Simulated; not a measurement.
**Run report: BH2, geometry relaxation**

BH2, multiplicity 2, SMILES [BH2], computed with PBE0/def2-SVP, UKS.

The geometry comes from this level: PBE0-D4/def2-TZVP. Figures and captions count atoms from 1; the log counts them from 0 in places.

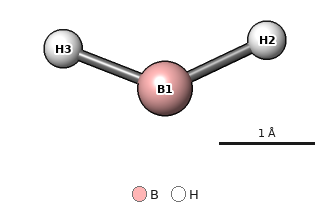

**Figure 1.** The starting structure (ball-and-stick view, seen at a tilt; atoms are numbered from 1 in the order of the input). Bond lengths as drawn: B–H 1.19 Å.

## Input file
```yaml
crystal:
  periodic: [false, false, false]
  atoms:
    - symbol: B
      position_ang: [0.265070, -0.167660, 0.129730]
    - symbol: H
      position_ang: [0.292070, 1.014920, 0.270850]
    - symbol: H
      position_ang: [-0.557150, -0.847260, -0.400590]
basis:
  gaussian: {orbitals: def2-SVP}
magnetization: {spin_polarized: true, initial_magnetization: 1}
relax: {}
hamiltonian: {xc: {name: PBE0}}
```

Run on 1 thread of AMD EPYC (Zen 3), 64 GiB of memory available, shared host.

Run as:
```bash
dft run input.yaml --threads 1 --pin off --max-ram 2610MiB --events-out events.jsonl --progress --plain --runs-dir runs
```

## Output
```
The last accepted step is kept in runs//last_step.txt (removed where the run ends without a failure and the disk answers)
Functional definition: PBE0
  name "PBE0"
  parameter a = 0.25
  parameter kappa = 0.804
  parameter beta = 0.06672455060314922
  exchange = (1 - a)*pbe_x(kappa = kappa, mu = beta*pi^2/3) + a*exact_x
  correlation = pbe_c(beta = beta)
271 factors; integrals over basis functions are off by at most 4.2e-4 eV
mean field evaluation 1: about -703.5579 eV, gradient 5.5e0 eV
mean field evaluation 2: about -703.7935 eV, gradient 1.9e0 eV
mean field evaluation 4: about -703.8245 eV, gradient 8.4e-2 eV
mean field evaluation 8: about -703.8230 eV, gradient 7.4e-4 eV
mean field evaluation 16: about -703.8230 eV, gradient 1.2e-5 eV
mean field -703.82296130 eV, -25.8650167593 hartree, gradient 1.2e-5 eV, S^2 0.751416; 1 other end points of the search recorded, 0 dependent functions left out
the calculation of the forces begins
reference -703.82298091 eV, -25.8650174799 hartree; 4, 3 occupied and 20, 21 virtual orbitals, 271 factors
relax step   1: F+E_penalty+E_count = -703.82296130 eV  Δ(F+E_penalty+E_count) = +0.000e0 eV  max|allowed force component| = 3.309e-1 eV/Å  Δτ_max = 0.0000 Å  (29 SCF iters, accepted)
these checks for a lower state are left out or cut short: starts, cluster_reference, orbital_swaps, neighbouring_geometries, increment
271 factors; integrals over basis functions are off by at most 4.4e-4 eV
mean field -703.82708452 eV, -25.8651682850 hartree, gradient 8.5e-6 eV, S^2 0.751413; 0 other end points of the search recorded, 0 dependent functions left out
the calculation of the forces begins
reference -703.82710410 eV, -25.8651690045 hartree; 4, 3 occupied and 20, 21 virtual orbitals, 271 factors
relax step   2: F+E_penalty+E_count = -703.82708452 eV  Δ(F+E_penalty+E_count) = -4.123e-3 eV  max|allowed force component| = 8.671e-2 eV/Å  Δτ_max = 0.0091 Å  (23 SCF iters, accepted)
these checks for a lower state are left out or cut short: starts, cluster_reference, orbital_swaps, neighbouring_geometries, increment
271 factors; integrals over basis functions are off by at most 4.4e-4 eV
mean field -703.82744242 eV, -25.8651814375 hartree, gradient 2.6e-5 eV, S^2 0.751403; 0 other end points of the search recorded, 0 dependent functions left out
the calculation of the forces begins
reference -703.82746202 eV, -25.8651821577 hartree; 4, 3 occupied and 20, 21 virtual orbitals, 271 factors
relax step   3: F+E_penalty+E_count = -703.82744242 eV  Δ(F+E_penalty+E_count) = -3.579e-4 eV  max|allowed force component| = 5.134e-3 eV/Å  Δτ_max = 0.0029 Å  (22 SCF iters, accepted)
271 factors; integrals over basis functions are off by at most 4.4e-4 eV
mean field evaluation 32: about -703.8274 eV, gradient 2.6e-5 eV
```

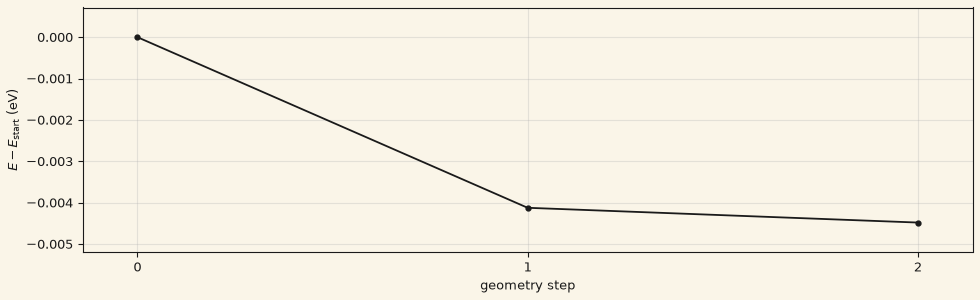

**Figure 2.** Progress of the relaxation, step by step (the first geometry is step 0 here and step 1 in the log). The energy falls by 0.004 eV in 2 geometry steps. The largest force component goes from 0.33 to 0.0051 eV/Å. The largest moves after the best rigid fit, 0.011 Å, are those of H2 and H3. Largest moves by element: H 0.011 Å, B 0.006 Å. Distances before and after: B1–H2 1.191 → 1.205 Å. (Atoms are counted from 1 in the order of the input.)

```
mean field -703.82744242 eV, -25.8651814375 hartree, gradient 2.6e-5 eV, S^2 0.751403; 2 other end points of the search recorded, 0 dependent functions left out
the calculation of the forces begins
reference -703.82746202 eV, -25.8651821577 hartree; 4, 3 occupied and 20, 21 virtual orbitals, 271 factors
Total energy: -703.82746202 eV, -25.8651821577 hartree
Atom 0 at     0.269506    -0.170466     0.131901 Å, force     0.005134    -0.003247     0.002513 eV/Å
Atom 1 at     0.294155     1.025758     0.273167 Å, force    -0.002598     0.001555    -0.001281 eV/Å
Atom 2 at    -0.563671    -0.855292    -0.405078 Å, force    -0.002535     0.001692    -0.001231 eV/Å
Dipole moment:    -0.082591     0.052239    -0.040422 e Å
```

## Trajectory as extended XYZ (Å, eV, eV/Å), 3 frames, from step=1 to step=3
```
3
Properties=species:S:1:pos:R:3:forces:R:3 step=1 energy=-703.82296
B     0.2651   -0.1677    0.1297    0.2217  -0.1402   0.1085
H     0.2921    1.0149    0.2708    0.0081   0.3309   0.0398
H    -0.5572   -0.8473   -0.4006   -0.2298  -0.1907  -0.1483
3
Properties=species:S:1:pos:R:3:forces:R:3 step=2 energy=-703.82709
B     0.2672   -0.1690    0.1308    0.0707  -0.0447   0.0346
H     0.2945    1.0233    0.2731   -0.0060   0.0867   0.0059
H    -0.5618   -0.8543   -0.4039   -0.0647  -0.0420  -0.0405
3
Properties=species:S:1:pos:R:3:forces:R:3 step=3 energy=-703.82744
B     0.2695   -0.1705    0.1319    0.0051  -0.0032   0.0025
H     0.2942    1.0258    0.2732   -0.0026   0.0016  -0.0013
H    -0.5637   -0.8553   -0.4051   -0.0025   0.0017  -0.0012
```

## Results in brief

- outcome: converged
- total energy: −25.865182 hartree
- basis functions: 24
- largest force: 0.007 eV/Å
- ⟨S²⟩: 0.751
- SCF solution under orbital rotations: stable
- dipole moment: 0.51 D
- wall time: 1.2 s
- peak memory: 0.1 GiB
